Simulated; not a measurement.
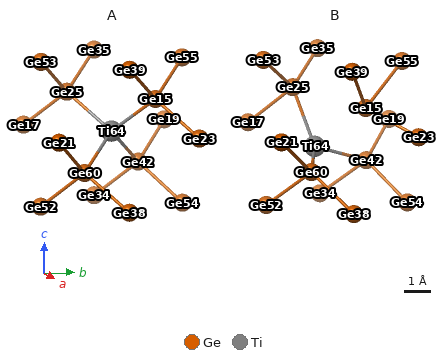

Two geometries of a defect cell of composition Ge$_{63}$Ti (cell charge +1), drawn at one scale. One is the start of a relaxation, the other its converged end. Style: ball-and-stick. Shown: the atoms within 4.2 Å of the atom that moves most (axes of the cell of the calculation (origin shifted)), slightly off an axis.

The calculation used DFT, PBEsol, PAW, plane waves. Set-up: plane-wave cutoff 420 eV; k-point mesh 1 × 1 × 1; mesh shifted by (0.25, 0.25, 0.25); collinear spin; atoms relaxed in a fixed cell; force threshold 0.03 eV/Å; at most 80 steps.

Which of the two is the end point?

Answer. Structure B is the relaxed one. The atoms of the start lie slightly off their symmetric places, so part of the fall in energy undoes that. After 9 geometry steps the energy has fallen by 0.702 eV per cell of the calculation. Largest force component: 0.73 eV/Å at the start, 0.02 eV/Å at the end. The largest move is that of Ti64, 1.12 Å along [−1 −1 −1]. By element the largest moves are Ti 1.12 Å, Ge 0.70 Å. The lattice vectors keep their values. Some distances before and after: Ge15–Ti64 2.447 → 2.862 Å, Ge15–Ge23 2.455 → 2.597 Å, Ge15–Ge39 2.452 → 2.573 Å, Ge15–Ge55 2.468 → 2.580 Å. Bond angles that change, for instance: Ge52–Ge60–Ti64 109.8° → 77.2°, Ge17–Ge25–Ti64 109.3° → 77.0°, Ge39–Ge15–Ge55 110.9° → 94.4°.

Limits of the set-up: the cell is charged, on a uniform background, and energies carry no finite-size correction.

The PBEsol relaxation behind this (64 atoms in its input) needed 21 s on one NVIDIA GB200 GPU, with 8 threads of Arm Neoverse V2. The command was `dft run in.yaml --threads 8 --pin off --max-ram 118750MiB --runs-dir r --events-out ev --progress --plain --backend cuda --devices 0, --max-vram 170GiB`. The host was shared, so the time is rough. The program was a development build.
